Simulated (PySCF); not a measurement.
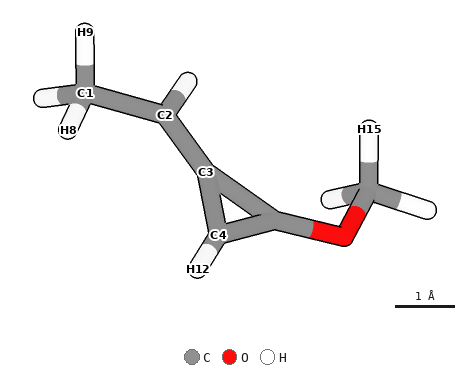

*The structure (stick view, seen at a tilt; atoms are numbered from 1 in the order of the input).*

Bond lengths as drawn: C–C 1.31 to 1.50 Å, C–H 1.06 to 1.09 Å and C–O 1.32 to 1.42 Å.

## NMR shielding calculation of C₆H₈O

System: C₆H₈O.
Method: GIAO wB97X/pcSseg-1 NMR shielding, non-relativistic, gas phase (PySCF 2.14.0).

Some settings of this run were made unusual or wrong on purpose. The geometry comes from this level: GFN2-xTB. Figures and captions count atoms from 1; the log counts them from 0 in places.

**The program's output**
```
final grid: 121432 points
cycle   1  E = -308.3591643936  dE =  1.546e+00  |g| = 5.353e-01  |ddm| = 3.518e+00
cycle   2  E = -308.3790293115  dE = -1.986e-02  |g| = 5.054e-01  |ddm| = 7.781e-01
cycle   3  E = -308.4246763236  dE = -4.565e-02  |g| = 6.544e-02  |ddm| = 3.479e-01
cycle   4  E = -308.4254887963  dE = -8.125e-04  |g| = 3.293e-02  |ddm| = 9.100e-02
cycle   5  E = -308.4257378983  dE = -2.491e-04  |g| = 8.124e-03  |ddm| = 3.929e-02
cycle   6  E = -308.4257558595  dE = -1.796e-05  |g| = 2.399e-03  |ddm| = 1.431e-02
cycle   7  E = -308.4257579059  dE = -2.046e-06  |g| = 8.234e-04  |ddm| = 4.614e-03
cycle   8  E = -308.4257582490  dE = -3.432e-07  |g| = 2.127e-04  |ddm| = 2.750e-03
cycle   9  E = -308.4257582724  dE = -2.335e-08  |g| = 9.793e-05  |ddm| = 6.215e-04
cycle  10  E = -308.4257582763  dE = -3.870e-09  |g| = 1.718e-05  |ddm| = 2.239e-04
cycle  11  E = -308.4257582765  dE = -2.262e-10  |g| = 4.682e-06  |ddm| = 6.432e-05
converged SCF energy = -308.4257582765

GIAO shielding tensors (ppm)
atom      isotropic    diamagn.    paramagn.     s11        s22        s33       span
  0 C      172.233     246.074     -73.841    163.808    164.105    188.786     24.978
  1 C      119.159     255.831    -136.671     53.481    130.752    173.245    119.764
  2 C       67.974     259.125    -191.151    -48.410     66.587    185.744    234.154
  3 C       94.362     257.898    -163.536     13.239     87.771    182.077    168.838
  4 C       28.950     256.921    -227.971    -70.894     42.877    114.866    185.760
  5 O      239.708     393.702    -153.994     95.067    286.792    337.264    242.197
  6 C      127.734     245.761    -118.027     95.544    103.050    184.609     89.066
  7 H       30.244      29.719       0.525     26.129     29.612     34.991      8.862
  8 H       29.976      28.550       1.425     25.535     27.839     36.554     11.019
  9 H       29.979      28.136       1.843     25.524     27.853     36.561     11.037
 10 H       27.747      34.149      -6.402     23.092     29.535     30.614      7.523
 11 H       26.030      34.093      -8.063     24.653     24.705     28.730      4.077
 12 H       27.755      27.557       0.198     24.050     25.975     33.239      9.189
 13 H       27.601      30.422      -2.820     24.428     25.990     32.386      7.958
 14 H       27.588      31.202      -3.614     24.303     26.267     32.195      7.892
```

This output came from the following input.

**Input file**
```
{"job": {"kind": "nmr", "xc": "wB97X", "basis": "pcSseg-1", "pop": true, "scf": {"aux": "def2-universal-jfit", "max_cycle": 97}}, "charge": 0, "multiplicity": 1}
C     -2.679523     0.050914    -0.484016
C     -1.219053     0.393484    -0.459117
C     -0.279127    -0.454381    -0.103725
C      0.186427    -1.759547     0.355439
C      1.098753    -0.819755     0.134188
O      2.364976    -0.457257     0.129725
C      2.611806     0.874167    -0.299590
H     -2.832810    -0.978672    -0.171548
H     -3.240361     0.705648     0.184249
H     -3.085553     0.175764    -1.488686
H     -0.957392     1.400290    -0.757578
H     -0.039767    -2.752698     0.653231
H      3.684706     1.030398    -0.205382
H      2.307553     1.008144    -1.341053
H      2.074949     1.591490     0.326298
```

The first line tells a small driver script what to run in PySCF; the rest is the geometry in Å.

Launch command:
```bash
OMP_NUM_THREADS=1 python <driver script> task.json out
```

**Outcome**

```tsv
quantity	value
outcome	converged
total energy	−308.425758 hartree
HOMO	−7.58 eV
LUMO	2.64 eV
dipole moment	1.74 D
isotropic shielding, C	28.9 to 172.2 ppm
isotropic shielding, O	239.7 ppm
isotropic shielding, H	26.0 to 30.2 ppm
hardware	1 CPU thread, shared host
wall time	20 s
peak memory	0.71 GiB
```

**What went wrong**

Some settings of this run were drawn to be unusual or wrong. It converged; results that depend on the unusual settings are not reference values.

Hardware: one thread of Arm Neoverse V1. The machine was shared with other jobs.
